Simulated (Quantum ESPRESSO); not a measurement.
## Geometry relaxation, with input and output: CoSi2

The run: geometry relaxation of CoSi2 (Fm-3m, 3 atoms in the cell). Method and program: Kohn-Sham DFT of a periodic cell, PBE, GBRV 1.5 PBE, no spin polarisation (Quantum ESPRESSO 7.5).

The structure was built on a prototype by a generator; it need not be a known phase.

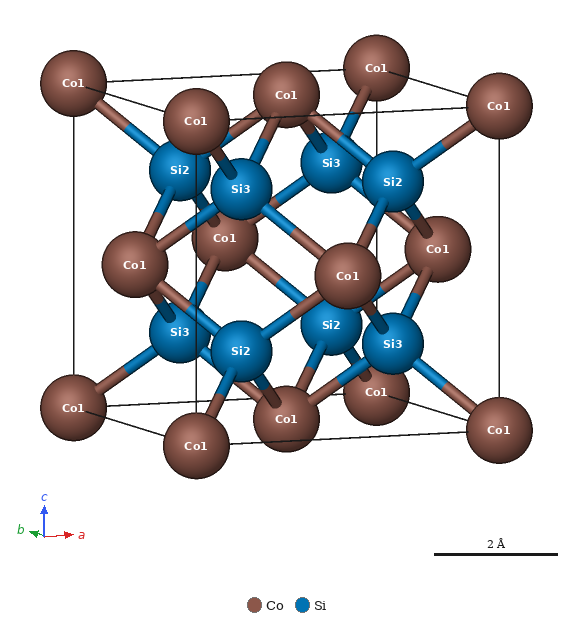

Fig. 1: The input geometry (ball-and-stick view of the cell 4 times as large as that of the calculation, set on its symmetry axes, seen slightly off an axis; atoms are numbered from 1 in the order of the input). Near neighbours in the crystal (not all of them lie inside the picture): Co has 8 Si at 2.31 Å; Si has 4 Co at 2.31 Å.

### Results in brief

- outcome: converged
- space group (tolerance 0.01 Å): Fm-3m (225)
- electrons treated: 25
- free energy: −4323.6570 eV
- Fermi energy: 12.881 eV
- gap on the k-point mesh: none (metallic)
- final volume: 38.14 Å³
- largest force (length of the vector): under 0.001 eV/Å
- hardware: 1 thread of Intel Xeon @ 2.90GHz (Ice Lake), 128 GiB of memory available, shared host
- wall time: 6.6 min
- peak memory: 0.39 GiB

Notes on the run: SCF correction compared to forces is large. The run has no spin polarisation, so a magnetic state may lie lower.

### Input
```
&CONTROL
  calculation = 'relax'
  prefix = 'pwscf'
  outdir = './tmp'
  pseudo_dir = './pseudo'
  tprnfor = .true.
  disk_io = 'low'
  nstep = 40
  forc_conv_thr = 0.0004
  etot_conv_thr = 1d-05
/
&SYSTEM
  ibrav = 0
  nat = 3
  ntyp = 2
  ecutwfc = 56
  ecutrho = 448
  nbnd = 19
  occupations = 'smearing'
  smearing = 'mp'
  degauss = 0.00734986
/
&ELECTRONS
  conv_thr = 6d-10
  electron_maxstep = 120
  mixing_beta = 0.5
/
&IONS
  ion_dynamics = 'bfgs'
/
ATOMIC_SPECIES
Co    58.9332 co_pbe_v1.2.uspp.F.UPF
Si    28.0850 si_pbe_v1.uspp.F.UPF
CELL_PARAMETERS angstrom
   2.1814998310    0.0000000000    3.0851066474
  -1.0907499155    1.8892342720    3.0851066474
  -1.0907499155   -1.8892342720    3.0851066474
ATOMIC_POSITIONS crystal
Co     0.0000000000    0.0000000000    0.0000000000
Si     0.2500000000    0.2500000000    0.2500000000
Si     0.7500000000    0.7500000000    0.7500000000
K_POINTS automatic
16 16 16 0 0 0
```

Launched with:
```bash
OMP_NUM_THREADS=1 pw.x -in pw.in > pw.out
```

### What the program printed
```
This program is part of the open-source Quantum ESPRESSO suite
     for quantum simulation of materials; please cite
         "P. Giannozzi et al., J. Phys.:Condens. Matter 21 395502 (2009);
         "P. Giannozzi et al., J. Phys.:Condens. Matter 29 465901 (2017);
         "P. Giannozzi et al., J. Chem. Phys. 152 154105 (2020);
          URL
     in publications or presentations arising from this work. More details at

     Message from routine setup:
     using ibrav=0 with symmetry is DISCOURAGED, use correct ibrav instead

     G-vector sticks info
     --------------------
     sticks:   dense  smooth     PW     G-vecs:    dense   smooth      PW
     Sum        1573     769    253                41151    14361    2685

     Using Slab Decomposition

     bravais-lattice index     =            0
     lattice parameter (alat)  =       7.1403  a.u.
     unit-cell volume          =     257.4121 (a.u.)^3
     number of atoms/cell      =            3
     number of atomic types    =            2
     number of electrons       =        25.00
     number of Kohn-Sham states=           19
     kinetic-energy cutoff     =      56.0000  Ry
     charge density cutoff     =     448.0000  Ry
     scf convergence threshold =      6.0E-10
     mixing beta               =       0.5000
     number of iterations used =            8  plain     mixing
     energy convergence thresh.=      1.0E-05
     force convergence thresh. =      4.0E-04
     Exchange-correlation= SLA  PW   PBE  PBE
                           (   1   4   3   4   0   0   0)
     nstep                     =           40

     celldm(1)=   7.140271  celldm(2)=   0.000000  celldm(3)=   0.000000
     celldm(4)=   0.000000  celldm(5)=   0.000000  celldm(6)=   0.000000

     crystal axes: (cart. coord. in units of alat)
               a(1) = (   0.577350   0.000000   0.816497 )
               a(2) = (  -0.288675   0.500000   0.816497 )
               a(3) = (  -0.288675  -0.500000   0.816497 )

     reciprocal axes: (cart. coord. in units 2 pi/alat)
               b(1) = (  1.154701 -0.000000  0.408248 )
               b(2) = ( -0.577350  1.000000  0.408248 )
               b(3) = ( -0.577350 -1.000000  0.408248 )

     PseudoPot. # 1 for Co read from file:
     co_pbe_v1.2.uspp.F.UPF
     Pseudo is Ultrasoft + core correction, Zval = 17.0
     Generated by new atomic code, or converted to UPF format
     Using radial grid of  863 points,  6 beta functions with:
                l(1) =   0
                l(2) =   0
                l(3) =   1
                l(4) =   1
                l(5) =   2
                l(6) =   2
     Q(r) pseudized with  8 coefficients,  rinner =    1.200   1.200   1.200
                                                       1.200   1.200

     PseudoPot. # 2 for Si read from file:
     si_pbe_v1.uspp.F.UPF
     Pseudo is Ultrasoft + core correction, Zval =  4.0
     Generated by new atomic code, or converted to UPF format
     Using radial grid of  899 points,  6 beta functions with:
                l(1) =   0
                l(2) =   0
                l(3) =   1
                l(4) =   1
                l(5) =   2
                l(6) =   2
     Q(r) pseudized with  8 coefficients,  rinner =    0.900   0.900   0.900
                                                       0.900   0.900

     atomic species   valence    mass     pseudopotential
     Co               17.00    58.93320     Co( 1.00)
     Si                4.00    28.08500     Si( 1.00)

     12 Sym. Ops., with inversion, found

   Cartesian axes

     site n.     atom                  positions (alat units)
         1        Co     tau(   1) = (   0.0000000   0.0000000   0.0000000  )
         2        Si     tau(   2) = (   0.0000000   0.0000000   0.6123724  )
         3        Si     tau(   3) = (  -0.0000000  -0.0000000   1.8371173  )

     number of k points=   417  Methfessel-Paxton smearing, width (Ry)=  0.0073

     Number of k-points >= 100: set verbosity='high' to print them.

     Dense  grid:    41151 G-vectors     FFT dimensions: (  50,  50,  50)

     Smooth grid:    14361 G-vectors     FFT dimensions: (  36,  36,  36)

     Check: negative core charge=   -0.000010

     Initial potential from superposition of free atoms

     starting charge      23.9987, renormalised to      25.0000
     Starting wfcs are   21 randomized atomic wfcs

     Self-consistent Calculation

     iteration #  1     ecut=    56.00 Ry     beta= 0.50
     Davidson diagonalization with overlap
     ethr =  1.00E-02,  avg # of iterations =  4.2

     total energy              =    -308.06504676 Ry
     estimated scf accuracy    <      16.07403050 Ry

     iteration #  2     ecut=    56.00 Ry     beta= 0.50
     Davidson diagonalization with overlap
     ethr =  1.00E-02,  avg # of iterations =  3.0

     total energy              =    -317.07508437 Ry
     estimated scf accuracy    <      33.35797153 Ry

     iteration #  3     ecut=    56.00 Ry     beta= 0.50
     Davidson diagonalization with overlap
     ethr =  1.00E-02,  avg # of iterations =  2.0

     total energy              =    -317.72819495 Ry
     estimated scf accuracy    <       6.91713160 Ry

     iteration #  4     ecut=    56.00 Ry     beta= 0.50
     Davidson diagonalization with overlap
     ethr =  1.00E-02,  avg # of iterations =  1.5

     total energy              =    -317.95536250 Ry
     estimated scf accuracy    <       1.56231593 Ry

     iteration #  5     ecut=    56.00 Ry     beta= 0.50
     Davidson diagonalization with overlap
     ethr =  6.25E-03,  avg # of iterations =  1.0

     total energy              =    -317.55448328 Ry
     estimated scf accuracy    <       0.99093505 Ry

     iteration #  6     ecut=    56.00 Ry     beta= 0.50
     Davidson diagonalization with overlap
     ethr =  3.96E-03,  avg # of iterations =  1.8

     total energy              =    -317.83957245 Ry
     estimated scf accuracy    <       0.67805752 Ry

     iteration #  7     ecut=    56.00 Ry     beta= 0.50
     Davidson diagonalization with overlap
     ethr =  2.71E-03,  avg # of iterations =  1.0

     total energy              =    -317.81411374 Ry
     estimated scf accuracy    <       0.59193613 Ry

     iteration #  8     ecut=    56.00 Ry     beta= 0.50
     Davidson diagonalization with overlap
     ethr =  2.37E-03,  avg # of iterations =  1.0

     total energy              =    -317.77874541 Ry
     estimated scf accuracy    <       0.35175499 Ry

     iteration #  9     ecut=    56.00 Ry     beta= 0.50
     Davidson diagonalization with overlap
     ethr =  1.41E-03,  avg # of iterations =  1.1

     total energy              =    -317.77570313 Ry
     estimated scf accuracy    <       0.06341850 Ry

     iteration # 10     ecut=    56.00 Ry     beta= 0.50
     Davidson diagonalization with overlap
     ethr =  2.54E-04,  avg # of iterations =  1.5

     total energy              =    -317.78289876 Ry
     estimated scf accuracy    <       0.00139543 Ry

     iteration # 11     ecut=    56.00 Ry     beta= 0.50
     Davidson diagonalization with overlap
     ethr =  5.58E-06,  avg # of iterations =  3.4

     total energy              =    -317.78305185 Ry
     estimated scf accuracy    <       0.00067235 Ry

     iteration # 12     ecut=    56.00 Ry     beta= 0.50
     Davidson diagonalization with overlap
     ethr =  2.69E-06,  avg # of iterations =  1.1

     total energy              =    -317.78284925 Ry
     estimated scf accuracy    <       0.00118334 Ry

     iteration # 13     ecut=    56.00 Ry     beta= 0.50
     Davidson diagonalization with overlap
     ethr =  2.69E-06,  avg # of iterations =  1.1

     total energy              =    -317.78292976 Ry
     estimated scf accuracy    <       0.00001888 Ry

     iteration # 14     ecut=    56.00 Ry     beta= 0.50
     Davidson diagonalization with overlap
     ethr =  7.55E-08,  avg # of iterations =  2.2

     total energy              =    -317.78293125 Ry
     estimated scf accuracy    <       0.00000360 Ry

     iteration # 15     ecut=    56.00 Ry     beta= 0.50
     Davidson diagonalization with overlap
     ethr =  1.44E-08,  avg # of iterations =  2.0

     total energy              =    -317.78293163 Ry
     estimated scf accuracy    <       0.00000014 Ry

     iteration # 16     ecut=    56.00 Ry     beta= 0.50
     Davidson diagonalization with overlap
     ethr =  5.73E-10,  avg # of iterations =  4.1

     total energy              =    -317.78293170 Ry
     estimated scf accuracy    <       0.00000002 Ry

     iteration # 17     ecut=    56.00 Ry     beta= 0.50
     Davidson diagonalization with overlap
     ethr =  6.83E-11,  avg # of iterations =  2.1

     total energy              =    -317.78293170 Ry
     estimated scf accuracy    <       0.00000004 Ry

     iteration # 18     ecut=    56.00 Ry     beta= 0.50
     Davidson diagonalization with overlap
     ethr =  6.83E-11,  avg # of iterations =  2.0

     total energy              =    -317.78293170 Ry
     estimated scf accuracy    <          4.1E-09 Ry

     iteration # 19     ecut=    56.00 Ry     beta= 0.50
     Davidson diagonalization with overlap
     ethr =  1.64E-11,  avg # of iterations =  2.0

     End of self-consistent calculation

     Number of k-points >= 100: set verbosity='high' to print the bands.

     the Fermi energy is    12.8815 ev

!    total energy              =    -317.78293170 Ry
     estimated scf accuracy    <          2.0E-10 Ry
     smearing contrib. (-TS)   =      -0.00002810 Ry
     internal energy E=F+TS    =    -317.78290360 Ry

     The total energy is F=E-TS. E is the sum of the following terms:
     one-electron contribution =    -237.20346799 Ry
     hartree contribution      =     131.81118471 Ry
     xc contribution           =     -41.58834652 Ry
     ewald contribution        =    -170.80227381 Ry

     convergence has been achieved in  19 iterations

     Forces acting on atoms (cartesian axes, Ry/au):

     atom    1 type  1   force =     0.00000000    0.00000000    0.00000000
     atom    2 type  2   force =     0.00000000   -0.00000000   -0.00000001
     atom    3 type  2   force =    -0.00000000    0.00000000    0.00000001

     Total force =     0.000000     Total SCF correction =     0.000000
     SCF correction compared to forces is large: reduce conv_thr to get better values

     BFGS Geometry Optimization
     Energy error            =      5.1E-17 Ry
     Gradient error          =      5.1E-09 Ry/Bohr

     bfgs converged in   1 scf cycles and   0 bfgs steps
     (criteria: energy <  1.0E-05 Ry, force <  4.0E-04 Ry/Bohr)

     End of BFGS Geometry Optimization

     Final energy             =    -317.7829316984 Ry
Begin final coordinates

ATOMIC_POSITIONS (crystal)
Co               0.0000000000        0.0000000000        0.0000000000
Si               0.2500000000        0.2500000000        0.2500000000
Si               0.7500000000        0.7500000000        0.7500000000
End final coordinates

=------------------------------------------------------------------------------=
   JOB DONE.
=------------------------------------------------------------------------------=
```

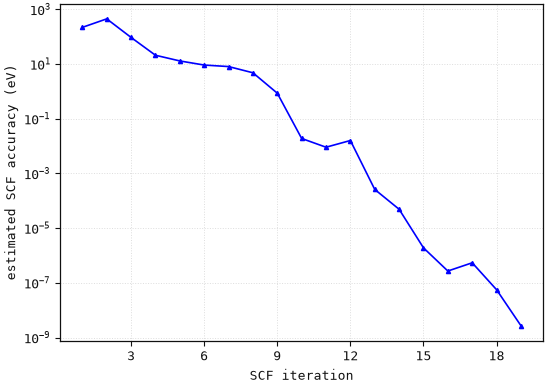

Fig. 2: Convergence of the self-consistent field: estimated SCF accuracy against the iteration. The field takes 19 iterations in all.
